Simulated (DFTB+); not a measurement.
Single-point calculation, with input and output: C₆H₅Cl₃OZr

The run: single-point calculation of C₆H₅Cl₃OZr (Zr(C5H4CHO)Cl3). Method and program: GFN1-xTB, R-SCC, dispersion built in, COSMO solvent thf (DFTB+ 25.1).

The geometry comes from this level: GFN1-xTB.

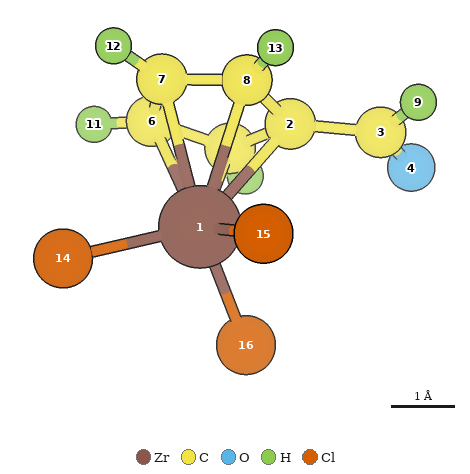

The input geometry (ball-and-stick view, seen at a tilt; atoms are numbered from 1 in the order of the input). Sticks mark near contacts. Bond lengths as drawn: Cl–Zr 2.30 to 2.31 Å, C–C 1.40 to 1.47 Å, C–H 1.09 to 1.11 Å, C–O 1.20 Å and C–Zr 2.45 to 2.48 Å.

### The input (dftb_in.hsd)
```
Geometry = GenFormat {
  16 C
  Zr C O H Cl
     1  1      0.421210      0.034100     -1.485680
     2  2     -0.789260     -0.034190      0.638480
     3  2     -2.245000     -0.165140      0.781930
     4  3     -2.808600     -1.229430      0.795460
     5  2      0.118380     -1.143220      0.643850
     6  2      1.427080     -0.635550      0.666020
     7  2      1.351970      0.788530      0.682970
     8  2     -0.003010      1.159900      0.677740
     9  4     -2.782770      0.798590      0.900850
    10  4     -0.181780     -2.183050      0.740210
    11  4      2.337420     -1.216960      0.777350
    12  4      2.195290      1.462090      0.802570
    13  4     -0.389650      2.167850      0.793860
    14  5      2.530300      0.075600     -2.422720
    15  5     -0.611800      1.865140     -2.439730
    16  5     -0.569770     -1.744250     -2.553160
}

Hamiltonian = xTB {
  Method = "GFN1-xTB"
  Charge = 0
  Filling = Fermi {
    Temperature [K] = 300
  }
  Solvation = Cosmo {
    Solvent = fromName {
      "thf"
    }
    RadiiScaling {
      Zr = 1.1
      C = 1.1
      O = 1.1
      H = 1.1
      Cl = 1.1
    }
    AngularGrid = 50
    FreeEnergyShift [kcal/mol] = 0.0
    Solver = DomainDecomposition {
      MaxMoment = 10
      Accuracy = 1e-08
    }
  }
}

Options {
  WriteResultsTag = Yes
}

InputVersion = 25.1
```

Launch command:
```bash
dftb+ > run.log
```

### What the program printed
```
|  DFTB+ development version (commit: a23bfb2)

Reading input file 'dftb_in.hsd'
Parser version: 14

--------------------------------------------------------------------------------

Processed input in HSD format written to 'dftb_pin.hsd'

Starting initialization...
--------------------------------------------------------------------------------
OpenMP threads:              1
Chosen random seed:          249807269
Current stacksize:           unlimited
Mode:                        Static calculation
Self consistent charges:     Yes
SCC-tolerance:                 0.100000E-04
Max. scc iterations:                    100
Shell resolved Hubbard:      Yes
Spin polarisation:           No
Nr. of up electrons:            30.000000
Nr. of down electrons:          30.000000
Periodic boundaries:         No
Electronic solver:           Relatively robust
Mixer:                       Broyden mixer
Mixing parameter:                  0.200000
Nr. of chrg. vec. in memory:            100
Max. SCC-cycles:                        100
tblite library version:      0.3.0
-> parametrization:          GFN1-xTB
-> repulsion:                Yes
-> dispersion:               Yes
-> halogen bonding:          Yes
-> electrostatics:           Yes
   -> isotropic:             Yes
   -> anisotropic:           No
   -> third-order:           Yes
Electronic temperature:              0.950045E-03 H      0.258520E-01 eV
Initial charges:             Set automatically (system chrg:   0.000E+00)
Included shells:            Zr:  d, s, p
                             C:  s, p
                             O:  s, p
                             H:  s, s2
                            Cl:  s, p, d
Solvation:                   conductor like screening model
Dielectric constant:           1.000000E+01
Free energy shift:             0.000000E+00 H      0.000000E+00 eV
Grid points:                   8.000000E+02 total            50 per atom
Solver:                      domain decomposition
SASA model:                  No
Solvated fields rescaled:    Yes
Extra options:
                             Mulliken analysis

--------------------------------------------------------------------------------

***  Geometry step: 0

 iSCC Total electronic   Diff electronic      SCC error
    1   -0.34477670E+02    0.00000000E+00    0.17453990E+01
    2   -0.34583796E+02   -0.34477670E+02    0.13370505E+01
    3   -0.37319725E+02   -0.10612684E+00    0.74019825E+01
    4   -0.37914528E+02   -0.27359282E+01    0.76880412E+01
    5   -0.37216125E+02   -0.59480327E+00    0.73333721E+01
    6   -0.34719065E+02    0.69840334E+00    0.60324789E+00
    7   -0.34584750E+02    0.24970599E+01    0.13736946E+01
    8   -0.34668701E+02    0.13431458E+00    0.10641406E+01
    9   -0.34704559E+02   -0.83950579E-01    0.93262231E+00
   10   -0.34725671E+02   -0.35858581E-01    0.80370439E+00
   11   -0.34742387E+02   -0.21112096E-01    0.63363136E+00
   12   -0.34764214E+02   -0.16715559E-01    0.24548801E+00
   13   -0.34765010E+02   -0.21826812E-01    0.22033741E+00
   14   -0.34760905E+02   -0.79668228E-03    0.34177916E+00
   15   -0.34767090E+02    0.41053654E-02    0.93360238E-01
   16   -0.34767464E+02   -0.61844500E-02    0.13705707E-01
   17   -0.34767366E+02   -0.37471644E-03    0.41014524E-01
   18   -0.34767370E+02    0.98008062E-04    0.39941716E-01
   19   -0.34767450E+02   -0.37054884E-05    0.19794821E-01
   20   -0.34767471E+02   -0.79708646E-04    0.63013029E-02
   21   -0.34767473E+02   -0.21429879E-04    0.16754051E-02
   22   -0.34767473E+02   -0.21364501E-05    0.90083975E-03
   23   -0.34767473E+02   -0.12714498E-06    0.48645111E-04
   24   -0.34767473E+02   -0.64927541E-07    0.35717539E-03
   25   -0.34767473E+02    0.93645127E-08    0.31131929E-04
   26   -0.34767473E+02   -0.10344380E-07    0.31873346E-04
   27   -0.34767473E+02    0.39636205E-09    0.73492035E-05

Total Energy:                      -34.4547378301 H         -937.5611 eV
Extrapolated to 0K:                -34.4547378301 H         -937.5611 eV
Total Mermin free energy:          -34.4547378301 H         -937.5611 eV
Force related energy:              -34.4547378301 H         -937.5611 eV

Cavity information written to dftbp.cosmo

--------------------------------------------------------------------------------
--------------------------------------------------------------------------------
SCC                                    +       0.57 ( 98.5%)       0.60 ( 98.5%)
--------------------------------------------------------------------------------
Missing                                +       0.01 (  1.5%)       0.01 (  1.5%)
Total                                  =       0.58 (100.0%)       0.61 (100.0%)
--------------------------------------------------------------------------------
```

### File band.out
```
 KPT            1  SPIN            1  KWEIGHT    1.0000000000000000
     1    -26.0268  2.00000
     2    -25.8840  2.00000
     3    -25.8807  2.00000
     4    -22.0713  2.00000
     5    -19.7612  2.00000
     6    -18.6423  2.00000
     7    -18.1653  2.00000
     8    -17.7714  2.00000
     9    -17.1175  2.00000
    10    -16.6330  2.00000
    11    -16.4991  2.00000
    12    -16.3726  2.00000
    13    -15.9620  2.00000
    14    -15.2252  2.00000
    15    -14.8849  2.00000
    16    -14.4627  2.00000
    17    -14.3711  2.00000
    18    -14.1944  2.00000
    19    -14.1001  2.00000
    20    -14.0796  2.00000
    21    -13.9651  2.00000
    22    -13.8352  2.00000
    23    -13.7987  2.00000
    24    -13.7925  2.00000
    25    -13.7009  2.00000
    26    -13.6917  2.00000
    27    -13.5977  2.00000
    28    -12.5266  2.00000
    29    -12.1624  2.00000
    30    -12.0870  2.00000
    31     -9.8536  0.00000
    32     -9.7873  0.00000
    33     -9.7081  0.00000
    34     -8.7926  0.00000
    35     -8.6359  0.00000
    36     -8.3036  0.00000
    37     -6.1489  0.00000
    38     -5.2934  0.00000
    39     -3.2781  0.00000
    40     -2.9311  0.00000
    41     -2.8376  0.00000
    42     -2.6008  0.00000
    43     -2.3659  0.00000
    44     -1.8457  0.00000
    45     -1.7752  0.00000
    46     -1.7611  0.00000
    47     -1.7548  0.00000
    48     -1.7512  0.00000
    49     -1.7494  0.00000
    50     -1.7332  0.00000
    51     -1.7139  0.00000
    52     -1.7028  0.00000
    53     -1.6724  0.00000
    54     -1.4600  0.00000
    55     -1.4072  0.00000
    56     -1.4006  0.00000
    57     -1.1858  0.00000
    58     -1.1820  0.00000
    59      2.9858  0.00000
    60      3.8150  0.00000
    61      4.7025  0.00000
    62      4.7680  0.00000
    63      5.4084  0.00000
    64      7.2863  0.00000
    65      8.0186  0.00000
    66      8.7364  0.00000
    67      9.2467  0.00000
    68     13.5554  0.00000
    69     14.4374  0.00000
    70     14.9065  0.00000
    71     15.4666  0.00000
    72     16.1006  0.00000
    73     18.7438  0.00000
    74     33.5174  0.00000
```

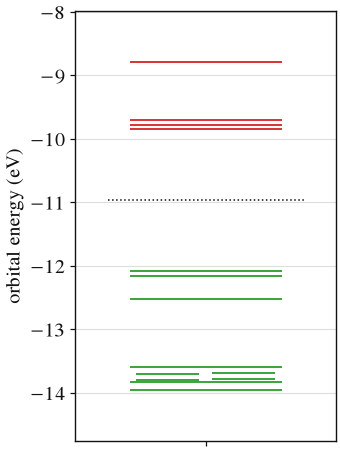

Orbital energies near the frontier; the dotted line parts filled from empty levels, and levels within 0.02 eV of each other stand side by side. Highest filled −12.09 eV, lowest empty −9.85 eV, 2.24 eV apart.

### Key numbers

- outcome: converged
- Mermin free energy: −34.454738 hartree
- solvation energy: −0.052833 hartree
- basis functions: 74
- HOMO: −12.09 eV
- LUMO: −9.85 eV
- dipole moment: 12.42 D
- hardware: 1 thread of Intel Xeon (Sapphire Rapids), 32 GiB of memory available, shared host
- wall time: 0.64 s
- peak memory: 0.073 GiB

### Remarks

Settings noted for this run: angular_grid.
